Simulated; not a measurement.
**Geometry relaxation of BNH₄ClF (part 1 of 2)**

BNH₄ClF, computed with RKS PBE/def2-SVP.

It belongs to a series of runs on one base structure; here: end point A relaxed. Figures and captions count atoms from 1; the log counts them from 0 in places.

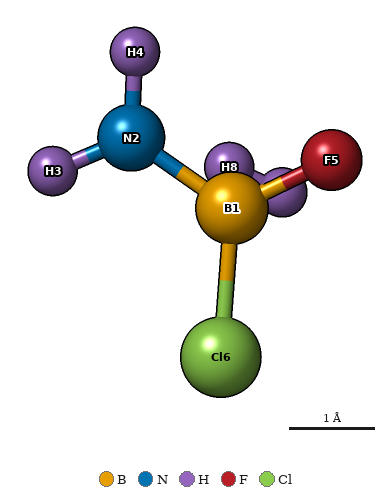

**Figure 1.** The starting structure (ball-and-stick view, seen at a tilt; atoms are numbered from 1 in the order of the input). Bond lengths as drawn: B–Cl 1.77 Å, B–F 1.33 Å, B–N 1.47 Å, H–H 0.72 Å and H–N 1.02 Å.

### Input
```yaml
crystal:
  periodic: [false, false, false]
  atoms:
    - { symbol: B, position_ang: [-0.048746, -0.17725, 0.277294] }
    - { symbol: "N", position_ang: [0.005444, -0.270202, 1.746729] }
    - { symbol: H, position_ang: [-0.78338, -0.596827, 2.301253] }
    - { symbol: H, position_ang: [0.878507, -0.135342, 2.256484] }
    - { symbol: F, position_ang: [1.047577, 0.137179, -0.415148] }
    - { symbol: Cl, position_ang: [-1.55142, -0.544871, -0.591029] }
    - { symbol: H, position_ang: [-0.411199, 2.193133, 0.395438] }
    - { symbol: H, position_ang: [-0.394883, 1.84798, 1.02938] }
basis:
  gaussian: { orbitals: def2-SVP }
hamiltonian:
  xc: pbe
relax:
  f_tol: 0.03
  max_steps: 50
```

Run on 2 threads of Arm Neoverse V2, 24 GiB of memory available, shared host.

Run as:
```bash
dft run input.yaml --threads 2 --pin off --max-ram 3072MiB --backend cpu --events-out ev --progress --plain --runs-dir out
```

### Log
```
The last accepted step is kept in [file] (removed where the run ends without a failure and the disk answers)
Engine: dft, aarch64-unknown-linux-gnu
Functional definition: PBE
  parameter kappa = 0.804
  parameter beta = 0.06672455060314922
  exchange = pbe_x(kappa = kappa, mu = beta*pi^2/3)
  correlation = pbe_c(beta = beta)
901 factors; their error is unknown
mean field evaluation 1: about -17448.5894 eV, gradient 6.0e1 eV
mean field evaluation 2: about -17426.4621 eV, gradient 1.1e2 eV
mean field evaluation 4: about -17455.5354 eV, gradient 8.4e0 eV
mean field evaluation 8: about -17455.6470 eV, gradient 2.3e-1 eV
mean field evaluation 16: about -17455.6049 eV, gradient 5.4e-5 eV
mean field -17455.60490074 eV, -641.4816482682 hartree, gradient 5.4e-5 eV, S^2 0.000000; 0 other end points of the search recorded, 0 dependent functions left out
the calculation of the forces begins
reference -17455.60492947 eV, -641.4816493242 hartree; 21, 21 occupied and 59, 59 virtual orbitals, 901 factors
relax step   1: F+E_penalty+E_count = -17455.60490074 eV  Δ(F+E_penalty+E_count) = +0.000e0 eV  max|allowed force component| = 2.303e0 eV/Å  Δτ_max = 0.0000 Å  (26 SCF iters, accepted)
these checks for a lower state are left out or cut short: starts, cluster_reference, orbital_swaps, neighbouring_geometries, increment
901 factors; their error is unknown
mean field -17455.81685152 eV, -641.4894373159 hartree, gradient 1.0e-5 eV, S^2 0.000000; 0 other end points of the search recorded, 0 dependent functions left out
[... from here on the field's lines of each further geometry are left out, up to the last ...]
relax step   2: F+E_penalty+E_count = -17455.81685152 eV  Δ(F+E_penalty+E_count) = -2.120e-1 eV  max|allowed force component| = 1.082e0 eV/Å  Δτ_max = 0.1949 Å  (29 SCF iters, accepted)
relax step   3: F+E_penalty+E_count = -17455.87309915 eV  Δ(F+E_penalty+E_count) = -5.625e-2 eV  max|allowed force component| = 4.935e-1 eV/Å  Δτ_max = 0.1948 Å  (28 SCF iters, accepted)
relax step   4: F+E_penalty+E_count = -17455.90706721 eV  Δ(F+E_penalty+E_count) = -3.397e-2 eV  max|allowed force component| = 1.616e-1 eV/Å  Δτ_max = 0.1775 Å  (28 SCF iters, accepted)
relax step   5: F+E_penalty+E_count = -17455.91138017 eV  Δ(F+E_penalty+E_count) = -4.313e-3 eV  max|allowed force component| = 1.109e-1 eV/Å  Δτ_max = 0.0738 Å  (28 SCF iters, accepted)
relax step   6: F+E_penalty+E_count = -17455.91378039 eV  Δ(F+E_penalty+E_count) = -2.400e-3 eV  max|allowed force component| = 8.393e-2 eV/Å  Δτ_max = 0.0758 Å  (28 SCF iters, accepted)
relax step   7: F+E_penalty+E_count = -17455.91565385 eV  Δ(F+E_penalty+E_count) = -1.873e-3 eV  max|allowed force component| = 9.245e-2 eV/Å  Δτ_max = 0.0773 Å  (28 SCF iters, accepted)
relax step   8: F+E_penalty+E_count = -17455.91492780 eV  Δ(F+E_penalty+E_count) = +7.260e-4 eV  max|allowed force component| = 4.354e-1 eV/Å  Δτ_max = 0.1946 Å  (26 SCF iters, rejected (line search))
relax step   9: F+E_penalty+E_count = -17455.91717306 eV  Δ(F+E_penalty+E_count) = -1.519e-3 eV  max|allowed force component| = 1.565e-1 eV/Å  Δτ_max = 0.0410 Å  (28 SCF iters, accepted)
relax step  10: F+E_penalty+E_count = -17455.92178619 eV  Δ(F+E_penalty+E_count) = -4.613e-3 eV  max|allowed force component| = 2.062e-1 eV/Å  Δτ_max = 0.0999 Å  (27 SCF iters, accepted)
relax step  11: F+E_penalty+E_count = -17455.90706644 eV  Δ(F+E_penalty+E_count) = +1.472e-2 eV  max|allowed force component| = 9.763e-1 eV/Å  Δτ_max = 0.1483 Å  (27 SCF iters, rejected (line search))
relax step  12: F+E_penalty+E_count = -17455.92546406 eV  Δ(F+E_penalty+E_count) = -3.678e-3 eV  max|allowed force component| = 6.421e-2 eV/Å  Δτ_max = 0.0736 Å  (28 SCF iters, accepted)
relax step  13: F+E_penalty+E_count = -17455.92674931 eV  Δ(F+E_penalty+E_count) = -1.285e-3 eV  max|allowed force component| = 2.879e-1 eV/Å  Δτ_max = 0.0746 Å  (27 SCF iters, accepted)
relax step  14: F+E_penalty+E_count = -17455.93239816 eV  Δ(F+E_penalty+E_count) = -5.649e-3 eV  max|allowed force component| = 1.744e-2 eV/Å  Δτ_max = 0.1124 Å  (26 SCF iters, accepted)
relax step  15: F+E_penalty+E_count = -17455.93438527 eV  Δ(F+E_penalty+E_count) = -1.987e-3 eV  max|allowed force component| = 1.881e-1 eV/Å  Δτ_max = 0.1652 Å  (28 SCF iters, accepted)
relax step  16: F+E_penalty+E_count = -17455.93492257 eV  Δ(F+E_penalty+E_count) = -5.373e-4 eV  max|allowed force component| = 1.884e-1 eV/Å  Δτ_max = 0.0555 Å  (28 SCF iters, accepted)
relax step  17: F+E_penalty+E_count = -17455.93782799 eV  Δ(F+E_penalty+E_count) = -2.905e-3 eV  max|allowed force component| = 8.672e-2 eV/Å  Δτ_max = 0.0333 Å  (28 SCF iters, accepted)
relax step  18: F+E_penalty+E_count = -17455.93860976 eV  Δ(F+E_penalty+E_count) = -7.818e-4 eV  max|allowed force component| = 3.855e-2 eV/Å  Δτ_max = 0.0352 Å  (27 SCF iters, accepted)
relax step  19: F+E_penalty+E_count = -17455.93927917 eV  Δ(F+E_penalty+E_count) = -6.694e-4 eV  max|allowed force component| = 4.561e-2 eV/Å  Δτ_max = 0.0795 Å  (28 SCF iters, accepted)
relax step  20: F+E_penalty+E_count = -17455.93946306 eV  Δ(F+E_penalty+E_count) = -1.839e-4 eV  max|allowed force component| = 4.435e-2 eV/Å  Δτ_max = 0.0305 Å  (27 SCF iters, accepted)
the calculation of the forces begins
reference -17455.93967756 eV, -641.4939510894 hartree; 21, 21 occupied and 59, 59 virtual orbitals, 901 factors
relax step  21: F+E_penalty+E_count = -17455.93964647 eV  Δ(F+E_penalty+E_count) = -1.834e-4 eV  max|allowed force component| = 2.963e-2 eV/Å  Δτ_max = 0.0373 Å  (27 SCF iters, accepted)
901 factors; their error is unknown
mean field evaluation 160: about -17448.7378 eV, gradient 6.1e1 eV
```

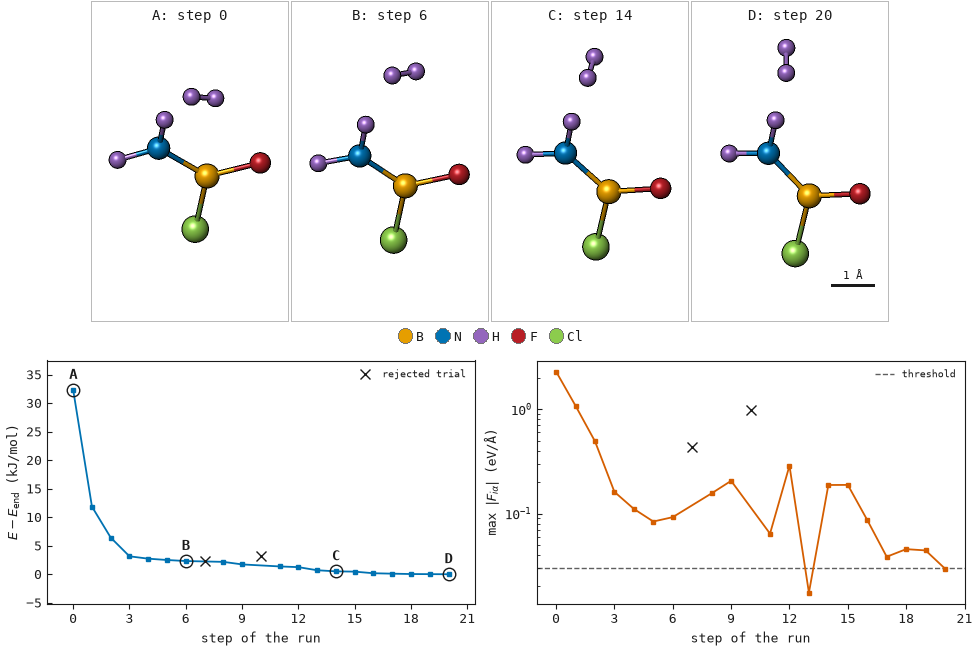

**Figure 2.** Frames of the relaxation (ball-and-stick view, seen at a tilt) above the curves, on which the letters mark them (the first geometry is step 0 here and step 1 in the log).

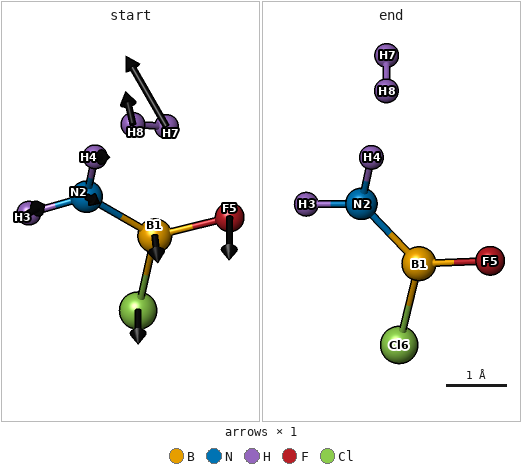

**Figure 3.** Before (left) and after (right) the relaxation, at one scale (ball-and-stick view, seen at a tilt). The black arrows give the displacements, at true length. H7 moves most after the best rigid fit: 1.40 Å. By element the largest moves are H 1.40 Å, F 0.93 Å, Cl 0.73 Å, B 0.57 Å, N 0.29 Å. Among the contacts that change: B1–N2 1.473 → 1.403 Å, H7–H8 0.722 → 0.770 Å, B1–Cl6 1.774 → 1.780 Å, B1–F5 1.334 → 1.339 Å. After 20 geometry steps the energy has fallen by 32.3 kJ/mol. The largest force component goes from 2.3 to 0.03 eV/Å. The line search rejected the trial steps at points 7, 10 (counted from 0) and went back. (Atoms are counted from 1 in the order of the input.)

```
mean field -17455.93964647 eV, -641.4939499470 hartree, gradient 1.5e-5 eV, S^2 0.000000; 1 other end points of the search recorded, 0 dependent functions left out
the calculation of the forces begins
reference -17455.93967756 eV, -641.4939510894 hartree; 21, 21 occupied and 59, 59 virtual orbitals, 901 factors
Total energy: -17455.93967756 eV, -641.4939510894 hartree
Atom 0 at     0.051100    -0.749662     0.185056 Å, force    -0.029629     0.002963     0.016951 eV/Å
Atom 1 at    -0.001193    -0.222161     1.483936 Å, force     0.007578    -0.003037    -0.012073 eV/Å
Atom 2 at    -0.864234    -0.150592     2.019193 Å, force    -0.010875    -0.001191     0.000766 eV/Å
Atom 3 at     0.836389     0.091597     1.975081 Å, force    -0.003481    -0.004130    -0.008062 eV/Å
Atom 4 at     1.218249    -0.838182    -0.466162 Å, force     0.020730    -0.000902    -0.011879 eV/Å
Atom 5 at    -1.422825    -1.314350    -0.637529 Å, force     0.014859     0.006241     0.014006 eV/Å
Atom 6 at    -0.609973     3.196018     1.246999 Å, force     0.006541    -0.028745    -0.001218 eV/Å
Atom 7 at    -0.465613     2.441132     1.193827 Å, force    -0.005723     0.028802     0.001509 eV/Å
Dipole moment:     0.016592     0.173564     0.548673 e Å
```

### Trajectory as extended XYZ (Å, eV, eV/Å), 21 frames, from step=1 to step=21
```
8
Properties=species:S:1:pos:R:3:forces:R:3 step=1 energy=-17455.60490
B    -0.0487   -0.1772    0.2773    0.0804  -0.4657   2.3032
N     0.0054   -0.2702    1.7467   -0.0097  -0.1543  -2.1976
H    -0.7834   -0.5968    2.3013   -0.0009  -0.0004  -0.0057
H     0.8785   -0.1353    2.2565   -0.0095  -0.0033  -0.0079
F     1.0476    0.1372   -0.4151    0.0150   0.0100  -0.0112
Cl   -1.5514   -0.5449   -0.5910    0.0257   0.0044   0.0091
H    -0.4112    2.1931    0.3954   -0.0839   1.2003  -1.6373
H    -0.3949    1.8480    1.0294   -0.0171  -0.5909   1.5475
8
Properties=species:S:1:pos:R:3:forces:R:3 step=2 energy=-17455.81685
B    -0.0271   -0.2805    0.3051   -0.0542   0.2246   1.0819
N     0.0236   -0.3619    1.7328    0.0391  -0.1351  -0.9796
H    -0.7793   -0.6380    2.2968    0.0569   0.0041  -0.0214
H     0.8814   -0.1642    2.2521   -0.0815  -0.0453  -0.0402
F     1.0496    0.1074   -0.3874    0.0652  -0.1888  -0.0332
Cl   -1.5482   -0.5635   -0.5673    0.0258  -0.1547  -0.0188
H    -0.4362    2.3833    0.3609   -0.0187   0.1772  -0.0360
H    -0.4219    1.9712    1.0074   -0.0326   0.1181   0.0472
8
Properties=species:S:1:pos:R:3:forces:R:3 step=3 energy=-17455.87310
B    -0.0344   -0.2864    0.3198    0.2345  -0.4935  -0.0775
N     0.0316   -0.4117    1.7163   -0.0446   0.1295   0.0647
H    -0.7801   -0.6508    2.2873    0.1103   0.0244  -0.0466
H     0.8937   -0.2258    2.2352   -0.1312  -0.0244  -0.0618
F     1.0704    0.0014   -0.3895   -0.1525   0.1165   0.0740
Cl   -1.5274   -0.6801   -0.5694    0.0027   0.1219   0.0382
H    -0.4607    2.5757    0.3788   -0.0053  -0.1756   0.3576
H    -0.4511    2.1315    1.0219   -0.0139   0.3012  -0.3486
8
Properties=species:S:1:pos:R:3:forces:R:3 step=4 energy=-17455.90707
B    -0.0144   -0.3979    0.3100    0.0754   0.0299   0.1616
N     0.0377   -0.4615    1.7151    0.0054   0.0433  -0.1345
H    -0.7748   -0.6921    2.2874    0.0868   0.0123  -0.0403
H     0.8911   -0.2415    2.2352   -0.1244  -0.0500  -0.0720
F     1.0782   -0.0669   -0.3966   -0.0812  -0.0550   0.0435
Cl   -1.5219   -0.7446   -0.5726    0.0442  -0.0150   0.0294
H    -0.4820    2.7512    0.3950   -0.0018  -0.0577   0.1253
H    -0.4720    2.3071    1.0270   -0.0044   0.0921  -0.1130
```

Time and hardware: the PBE/def2-SVP relaxation behind this (8 atoms in its input) took 24 s (wall time) on 2 threads of Arm Neoverse V2. The machine was shared, so the time is rough. The program was a development build.
